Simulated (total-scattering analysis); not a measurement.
# Heating wurtzite GaN: energy and volume

432 atoms of wurtzite GaN were heated step by step at zero pressure. The method: classical molecular dynamics, Stillinger-Weber Ga-N potential (Bere and Serra, Philos. Mag. 86, 2159 (2006)). Each point is an average over 5.2 ps; the energy holds the mean potential energy and 3/2 kT of motion. The run at 4040 K is left out, neither a sound crystal nor a full liquid.

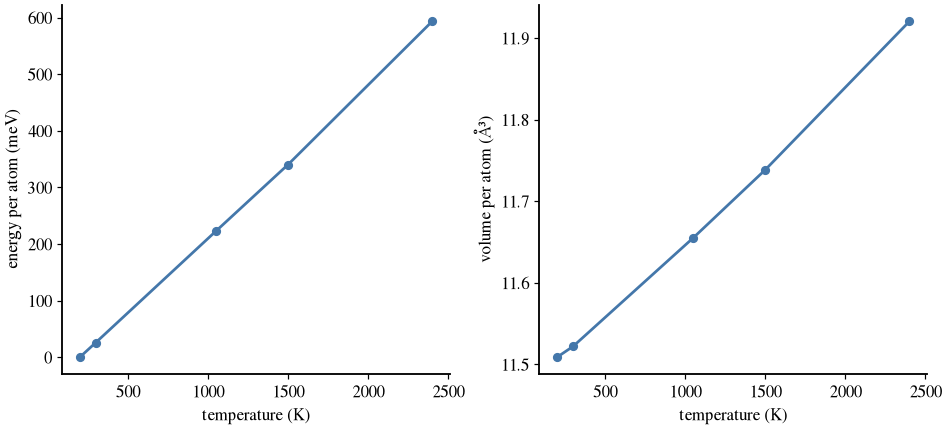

In the crystal the energy rises in a nearly straight line. Up to 1050 K its slope is 3.04 k per atom (k is Boltzmann's constant). Classical mechanics gives 3 k for atoms on harmonic springs, half in motion and half in the springs: the rule of Dulong and Petit. Quantum effects, which this run leaves out, would lower it at low temperature. The volume per atom grows with it. A straight line up to 1050 K means a linear expansion coefficient of 5.0 × 10⁻⁶ per K (a third of the relative slope of the volume). That is this potential's value, not a measured one. None of the runs shown melted in its few picoseconds. A small perfect crystal without a surface can be heated well beyond its melting point before it melts.

| T (K) | state | energy from the first point (meV/atom) | volume (Å³/atom) |
| --- | --- | --- | --- |
| 200 | crystal | 0.0 | 11.509 |
| 300 | crystal | 25.9 | 11.522 |
| 1050 | crystal | 222.8 | 11.655 |
| 1500 | crystal | 340.2 | 11.738 |
| 2400 | crystal | 593.3 | 11.920 |

Unless a measurement is named, the values are calculated.

Measured cost: 33 s on 1 thread of AMD EPYC 9R45 (Zen 5), shared host (LAMMPS, dynamics of 58083 steps in all, GaN, 432 atoms).
